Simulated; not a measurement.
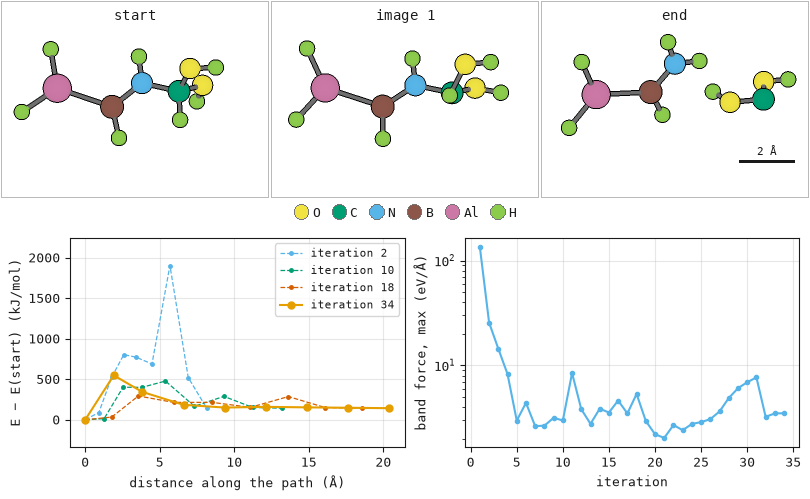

A search for the minimum-energy path of CH7AlBNO2 by the nudged elastic band. Images are numbered from 0 (start) to 8 (end). The plot follows the band through its iterations. Style: ball-and-stick. Shown at a tilt.

All numbers below come from RHF/def2-SVP. Set-up: 7 movable images; climbing image; force threshold 0.05 eV/Å; iteration limit 34; starting path through a guess of the saddle point.

Did the band converge, and can the barrier be trusted?

The result isn't final. The band hadn't converged when the run stopped after 34 iterations. The largest component of the band force went from 130 to 3.5 eV/Å. The barrier read from it is provisional: over the last two iterations the highest image moved from 306.8 kJ/mol to 547.5 kJ/mol. The first iteration put the highest image at 5478.2 kJ/mol. The highest point, image 1, lies 547.5 kJ/mol above the start and 405.2 kJ/mol above the end; the end is at +142.2 kJ/mol relative to the start.

Limits of the set-up: Hartree-Fock leaves out electron correlation.

The run took 16 min on 2 threads of AMD EPYC 7B13 (Zen 3), on a shared host, peak memory 0.36 GiB.
